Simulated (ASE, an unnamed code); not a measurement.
# Settings and their price: Σ3 (111)[11-2] symmetric tilt boundary in Na2S (72 atoms)

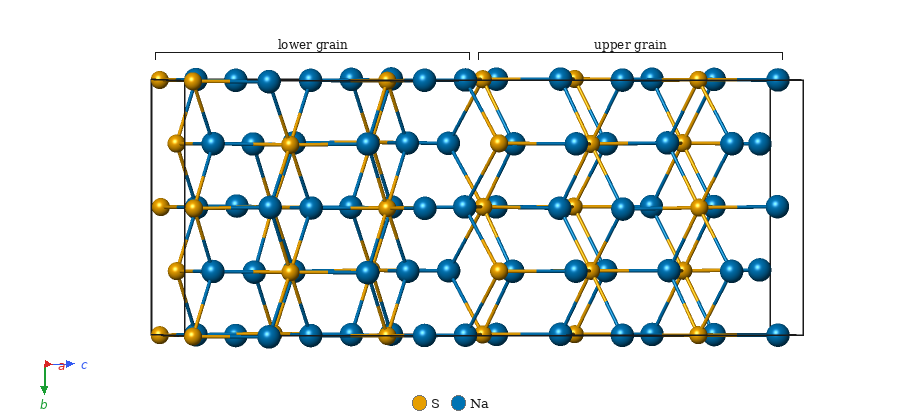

The cell (sulfur orange, sodium blue). Some periodic images of atoms are drawn too.

The cell holds 72 atoms: 24 S and 48 Na. Cell: a = 8.010 Å, b = 9.249 Å, c = 22.675 Å, α = 90.0°, β = 90.0°, γ = 90.0°. It derives from Na2S (antifluorite-type). Antifluorite-type Na2S (a = 6.54 Å); two grains mirrored in (111), tilt axis [11-2]; 1 x 2 boundary periods, 1 lattice periods a grain, two boundaries a cell, upper grain shifted by [0.404, 0] of the boundary cell and opened by 0.01 Å, no atom removed; not relaxed, displaced by a Gaussian of 0.02 Å. Regions: lower grain, 36 atoms (12 S and 24 Na); upper grain, 36 atoms (12 S and 24 Na).

Geometry: as built.

Reference run: Kohn-Sham DFT, PBE, PAW (set soft_2), plane waves (unnamed code), cutoff 420 eV, k-mesh 2×2×1, gaussian smearing of 0.025 eV.

| Property | Result |
| --- | --- |
| r.m.s. force component | 0.5886 eV/Å |
| pressure | 1.113 GPa |
| gap (highest filled to lowest empty level) | 2.265 eV |
| SCF cycles | 8 |
| time | 86 s on 4 threads of AMD EPYC 7R43, shared host |

Variants, in no order:
A. cutoff 250 eV
B. Γ point alone
C. support functions medium

Q: Order the variants from the smallest to the largest r.m.s. change of the forces.

C, A, B.

```csv
variant,"Δ force, r.m.s. (meV/Å)",share of r.m.s. force (%)
C. support functions medium,1.56,0.265
A. cutoff 250 eV,2.92,0.496
B. Γ point alone,6.78,1.15
```

[Logs are printed without paths, hosts, clocks, repeated set-up lines and the standing remarks that a program may print on its own settings, such as how far it seeks lower states.]

[Hosts, paths, dates, database ids (printed as entryN), source tags and the programs' standing remarks are cut or masked in the printed files.]
